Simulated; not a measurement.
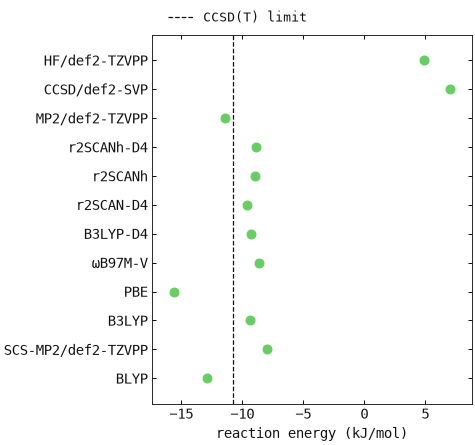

Electronic reaction energy of CH₆BFOSi (FCOB[SiH3]) + SiH₄S ([SiH3]S) → CH₅FSSi (FCS[SiH3]) + BSiH₅O (OB[SiH3]) (SMILES in brackets) at several levels (functionals in def2-TZVPP unless a basis is named), isolated molecules at PBE0-D4 triple-zeta geometries, minima by their frequencies, no zero-point or thermal terms. The line is frozen-core CCSD(T) at the basis limit (MP2 extrapolated from triple and quadruple zeta, plus CCSD(T) less MP2 in a smaller set). No dispersion term is added to r2SCANh, PBE, B3LYP and BLYP. The distance of CCSD/def2-SVP, MP2/def2-TZVPP and SCS-MP2/def2-TZVPP to the limit includes basis error. The limit lies 5.2 kJ/mol from CCSD(T)/def2-TZVPP, so the line itself is uncertain by a part of that.

What range do the values span, the line included?

From −15.6 kJ/mol (PBE) to 7.0 kJ/mol (CCSD/def2-SVP).

Which level comes closest to the line (CCSD(T) limit), and which misses most?

Closest MP2/def2-TZVPP (−11.4 kJ/mol), against −10.7 kJ/mol; farthest CCSD/def2-SVP (7.0 kJ/mol).

Note: one conformer of each flexible molecule.
